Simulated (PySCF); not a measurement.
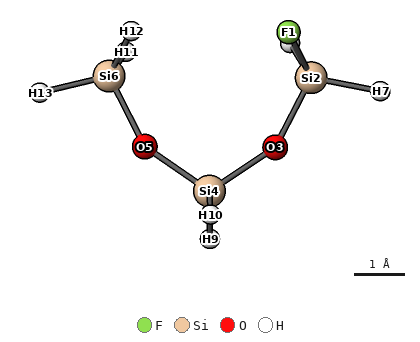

*The structure (ball-and-stick view, seen on its broad side; atoms are numbered from 1 in the order of the input).*

## Si3H7O2F: spin–spin coupling calculation

The run: spin–spin coupling calculation of Si3H7O2F. Method and program: HF/6-31G* indirect spin-spin coupling, non-relativistic, gas phase (PySCF 2.14.0).

The run did not end well. The geometry comes from this level: GFN2-xTB.

The input:
```
{"job": {"kind": "j", "xc": "HF", "basis": "6-31G*", "scf": {"max_cycle": 3}}, "charge": 0, "multiplicity": 1}
F     -1.777390    -0.503597     1.508003
Si    -2.069259    -0.664051    -0.063220
O     -1.302140     0.506080    -0.849682
Si     0.040034     1.372141    -1.150257
O      1.337263     0.635552    -0.540412
Si     2.029893    -0.528404     0.358104
H     -3.480617    -0.398067    -0.256156
H     -1.538621    -1.968238    -0.415891
H      0.181285     1.368967    -2.597472
H     -0.111218     2.647412    -0.468806
H      1.816630    -1.807337    -0.322980
H      1.433846    -0.528018     1.690973
H      3.435907    -0.131955     0.367573
```

The first line tells a small driver script what to run in PySCF; the rest is the geometry in Å.

Run as:
```bash
OMP_NUM_THREADS=1 python <driver script> task.json out
```

Output:
```
final grid: 107408 points
cycle   1  E = -1120.0682445984  dE =  4.886e-01  |g| = 8.324e-01  |ddm| = 3.099e+00
cycle   2  E = -1120.1814527695  dE = -1.132e-01  |g| = 4.818e-01  |ddm| = 9.165e-01
cycle   3  E = -1120.2232281398  dE = -4.178e-02  |g| = 5.884e-02  |ddm| = 3.178e-01
SCF not converged, last energy = -1120.2232281398
```

What the run reported:

| quantity | value |
| --- | --- |
| outcome | not converged |
| total energy | −1120.223228 hartree |
| HOMO | −12.26 eV |
| LUMO | 3.45 eV |
| dipole moment | 1.22 D |
| hardware | 1 CPU thread, shared host |
| wall time | 1 s |
| peak memory | 0.35 GiB |

Some settings of this run were drawn to be unusual or wrong. The run did not converge. At least one of its steps failed, so the values that rest on that step are not results.

Hardware used: one thread of Arm Neoverse V1. The machine was shared with other jobs.
